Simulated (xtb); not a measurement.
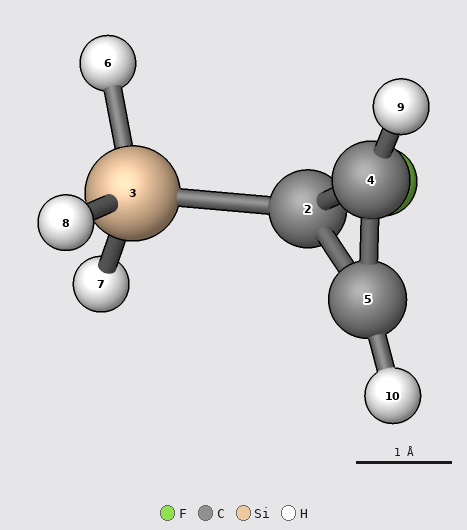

**Figure 1.** The input geometry (ball-and-stick view, seen at a tilt; atoms are numbered from 1 in the order of the input).

Energy and gradient calculation, with input and output: C$_{3}$H$_{5}$FSi

The run: energy and gradient calculation of C$_{3}$H$_{5}$FSi. Method and program: GFN1-xTB (xtb 6.7.1).

The geometry comes from this level: GFN2-xTB.

**Input file (coord)**
```
$coord
     -2.766880299893     -1.293423046000     -1.856580328400  f
     -0.809596466312     -0.001096041152     -0.585777304111  c
      1.287205847050     -2.298001453851      1.188505451561  si
     -1.462799198550      2.634410498557      0.170982419756  c
     -0.026172706826      2.410704719924     -1.815006353658  c
     -0.260139698316     -3.653483105784      3.030232532621  h
      2.410175596609     -4.046149297220     -0.630355943391  h
      3.210002178857     -0.742624572455      2.426880775551  h
     -2.530381075396      3.764731282741      1.439347697344  h
      0.948604720040      3.224931015241     -3.368228947272  h
$end
```

**File xtb.inp**
```
$chrg 0
$spin 0
$end
```

Hardware: 1 thread of Intel Xeon @ 2.90GHz (Ice Lake), 64 GiB of memory available, shared host.

Run as:
```bash
xtb --gfn 1 --input xtb.inp --grad -- coord > xtb.out 2> xtb.err
```

**The program's output**
```
* xtb version 6.7.1
   ID    Z sym.   atoms
    1    9 f      1
    2    6 c      2, 4, 5
    3   14 si     3
    4    1 h      6-10

           -------------------------------------------------
          |                Calculation Setup                |
           -------------------------------------------------

          program call               : xtb --gfn 1 --input xtb.inp --grad -- coord
          coordinate file            : coord
          omp threads                :                     1

           -------------------------------------------------
          |                 G F N 1 - x T B                 |
           -------------------------------------------------

      * Hamiltonian:
        H0-scaling (s, p, d)           1.850000    2.250000    2.000000
        zeta-weighting                 0.000000
      * Dispersion:
        s8                             2.400000
        a1                             0.630000
        a2                             5.000000
        s9                             0.000000
      * Repulsion:
        kExp                           1.500000
        rExp                           1.000000
      * Coulomb:
        alpha                          2.000000
        third order                    atomic
        anisotropic                    false
      * Halogen bond correction:
        rad-scale                      1.300000
        damping                        0.440000

          ...................................................
          :                      SETUP                      :
          :.................................................:
          :  # basis functions                  36          :
          :  # atomic orbitals                  35          :
          :  # shells                           21          :
          :  # electrons                        28          :
          :  # halogen bonds                     0          :
          :  max. iterations                   250          :
          :  Hamiltonian                  GFN1-xTB          :
          :  restarted?                      false          :
          :  GBSA solvation                  false          :
          :  PC potential                    false          :
          :  electronic temp.          300.0000000     K    :
          :  accuracy                    1.0000000          :
          :  -> integral cutoff          0.2500000E+02      :
          :  -> integral neglect         0.1000000E-07      :
          :  -> SCF convergence          0.1000000E-05 Eh   :
          :  -> wf. convergence          0.2000000E-04 e    :
          :  Broyden damping             0.4000000          :
          :  net charge                          0          :
          :  unpaired electrons                  0          :
          ...................................................

 iter      E             dE          RMSdq      gap      omega  full diag
   1    -16.0768408 -0.160768E+02  0.791E+00    4.86       0.0  T
   2    -16.1052419 -0.284011E-01  0.470E+00    4.64       1.0  T
   3    -16.1050671  0.174797E-03  0.719E-01    4.38       1.0  T
   4    -16.1074915 -0.242445E-02  0.171E-01    4.48       1.0  T
   5    -16.1076061 -0.114609E-03  0.141E-02    4.50       2.2  T
   6    -16.1076079 -0.172661E-05  0.475E-03    4.50       6.7  T
   7    -16.1076079 -0.730068E-07  0.195E-03    4.50      16.2  T
   8    -16.1076079 -0.243152E-08  0.425E-04    4.50      74.4  T
   9    -16.1076079 -0.110847E-08  0.137E-04    4.50     231.6  T
  10    -16.1076079 -0.113687E-09  0.236E-05    4.50    1338.6  T

   *** convergence criteria satisfied after 10 iterations ***

         #    Occupation            Energy/Eh            Energy/eV
      -------------------------------------------------------------
         1        2.0000           -0.8184483             -22.2711
       ...           ...                  ...                  ...
         8        2.0000           -0.5376251             -14.6295
         9        2.0000           -0.5245032             -14.2725
        10        2.0000           -0.4832710             -13.1505
        11        2.0000           -0.4811501             -13.0928
        12        2.0000           -0.4773926             -12.9905
        13        2.0000           -0.4465790             -12.1520
        14        2.0000           -0.4341156             -11.8129 (HOMO)
        15                         -0.2685671              -7.3081 (LUMO)
        16                         -0.2081006              -5.6627
        17                         -0.1902213              -5.1762
        18                         -0.1871032              -5.0913
        19                         -0.1437349              -3.9112
       ...                                ...                  ...
        35                          1.3398719              36.4598
      -------------------------------------------------------------
                  HL-Gap            0.1655485 Eh            4.5048 eV
             Fermi-level           -0.3513413 Eh           -9.5605 eV

 SCC (total)                   0 d,  0 h,  0 min,  0.008 sec
 SCC setup                      ...        0 min,  0.000 sec (  0.893%)
 Dispersion                     ...        0 min,  0.000 sec (  0.424%)
 classical contributions        ...        0 min,  0.000 sec (  0.194%)
 integral evaluation            ...        0 min,  0.002 sec ( 25.068%)
 iterations                     ...        0 min,  0.002 sec ( 27.591%)
 molecular gradient             ...        0 min,  0.003 sec ( 44.487%)
 printout                       ...        0 min,  0.000 sec (  1.241%)

         :::::::::::::::::::::::::::::::::::::::::::::::::::::
         ::                     SUMMARY                     ::
         :::::::::::::::::::::::::::::::::::::::::::::::::::::
         :: total energy             -15.937617403713 Eh    ::
         :: gradient norm              0.018515045552 Eh/a0 ::
         :: HOMO-LUMO gap              4.504804950154 eV    ::
         ::.................................................::
         :: SCC energy               -16.107607929553 Eh    ::
         :: -> electrostatic           0.027155703003 Eh    ::
         :: repulsion energy           0.173142300061 Eh    ::
         :: dispersion energy         -0.003151774220 Eh    ::
         :: halogen bond corr.         0.000000000000 Eh    ::
         :: add. restraining           0.000000000000 Eh    ::
         :: total charge               0.000000000000 e     ::
         :::::::::::::::::::::::::::::::::::::::::::::::::::::

           -------------------------------------------------
          |                Property Printout                |
           -------------------------------------------------

    * Orbital Energies and Occupations

         #    Occupation            Energy/Eh            Energy/eV
      -------------------------------------------------------------
         1        2.0000           -0.8184483             -22.2711
         2        2.0000           -0.6921857             -18.8353
         3        2.0000           -0.6525968             -17.7581
         4        2.0000           -0.6166320             -16.7794
         5        2.0000           -0.6039328             -16.4338
         6        2.0000           -0.5705212             -15.5247
         7        2.0000           -0.5393336             -14.6760
         8        2.0000           -0.5376251             -14.6295
         9        2.0000           -0.5245032             -14.2725
        10        2.0000           -0.4832710             -13.1505
        11        2.0000           -0.4811501             -13.0928
        12        2.0000           -0.4773926             -12.9905
        13        2.0000           -0.4465790             -12.1520
        14        2.0000           -0.4341156             -11.8129 (HOMO)
        15                         -0.2685671              -7.3081 (LUMO)
        16                         -0.2081006              -5.6627
        17                         -0.1902213              -5.1762
        18                         -0.1871032              -5.0913
        19                         -0.1437349              -3.9112
        20                         -0.1213062              -3.3009
        21                         -0.1140687              -3.1040
        22                         -0.1100267              -2.9940
        23                         -0.0728893              -1.9834
        24                         -0.0688167              -1.8726
        25                         -0.0586493              -1.5959
       ...                                ...                  ...
        35                          1.3398719              36.4598
      -------------------------------------------------------------
                  HL-Gap            0.1655485 Eh            4.5048 eV
             Fermi-level           -0.3513413 Eh           -9.5605 eV

  Mulliken/CM5 charges         n(s)   n(p)   n(d)
     1f    -0.30571 -0.32359   1.847  5.459  0.000
     2c     0.15097  0.19474   1.073  2.776  0.000
     3si    0.25505 -0.03743   1.315  1.908  0.522
     4c    -0.02099 -0.07175   1.053  2.968  0.000
     5c    -0.02093 -0.07168   1.053  2.968  0.000
     6h    -0.05716  0.02839   1.057  0.000  0.000
     7h    -0.05725  0.02826   1.057  0.000  0.000
     8h    -0.07369  0.01154   1.074  0.000  0.000
     9h     0.06487  0.12077   0.935  0.000  0.000
    10h     0.06483  0.12074   0.935  0.000  0.000

Wiberg/Mayer (AO) data.
largest (>0.10) Wiberg bond orders for each atom

 ---------------------------------------------------------------------------
     #   Z sym  total        # sym  WBO       # sym  WBO       # sym  WBO
 ---------------------------------------------------------------------------
     1   9 f    1.008 --     2 c    0.830
     2   6 c    3.755 --     3 si   1.015     5 c    0.919     4 c    0.918
                             1 f    0.830
     3  14 si   4.039 --     2 c    1.015     6 h    0.933     7 h    0.933
                             8 h    0.932
     4   6 c    3.955 --     5 c    1.949     9 h    0.970     2 c    0.918
     5   6 c    3.955 --     4 c    1.949    10 h    0.970     2 c    0.919
     6   1 h    0.991 --     3 si   0.933
     7   1 h    0.991 --     3 si   0.933
     8   1 h    0.989 --     3 si   0.932
     9   1 h    0.995 --     4 c    0.970
    10   1 h    0.995 --     5 c    0.970
 ---------------------------------------------------------------------------

Topologies differ in total number of bonds
Writing topology from bond orders to xtbtopo.mol

 dipole moment from electron density (au)
     X       Y       Z
   0.5423   0.7541   0.3058  total (Debye):    2.485

           -------------------------------------------------
          | TOTAL ENERGY              -15.937617403713 Eh   |
          | GRADIENT NORM               0.018515045552 Eh/α |
          | HOMO-LUMO GAP               4.504804950154 eV   |
           -------------------------------------------------

------------------------------------------------------------------------
------------------------------------------------------------------------
 total:
 *  cpu-time:     0 d,  0 h,  0 min,  0.013 sec
 * ratio c/w:     1.000 speedup
 SCF:
 *  cpu-time:     0 d,  0 h,  0 min,  0.008 sec
 * ratio c/w:     1.000 speedup
```

**Standard error**
```
normal termination of xtb
```

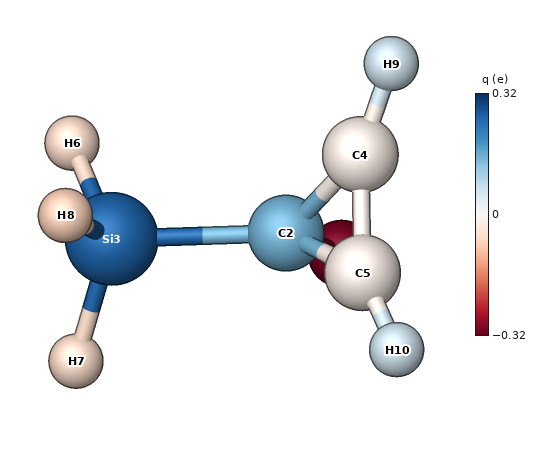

**Figure 2.** Mulliken charges, as the colour of each atom (ball-and-stick view, seen at a tilt; atoms are numbered from 1 in the order of the input). By element: F −0.31, C −0.02 to +0.15, Si +0.26 and H −0.07 to +0.06 e.

**Summary**

```csv
quantity,value
outcome,converged
electrons treated,28
total energy,−15.937617 hartree
dispersion energy,−0.003152 hartree
basis functions,36
largest force,0.671 eV/Å
HOMO,−11.81 eV
LUMO,−7.31 eV
dipole moment,2.49 D
peak memory,0.076 GiB
```
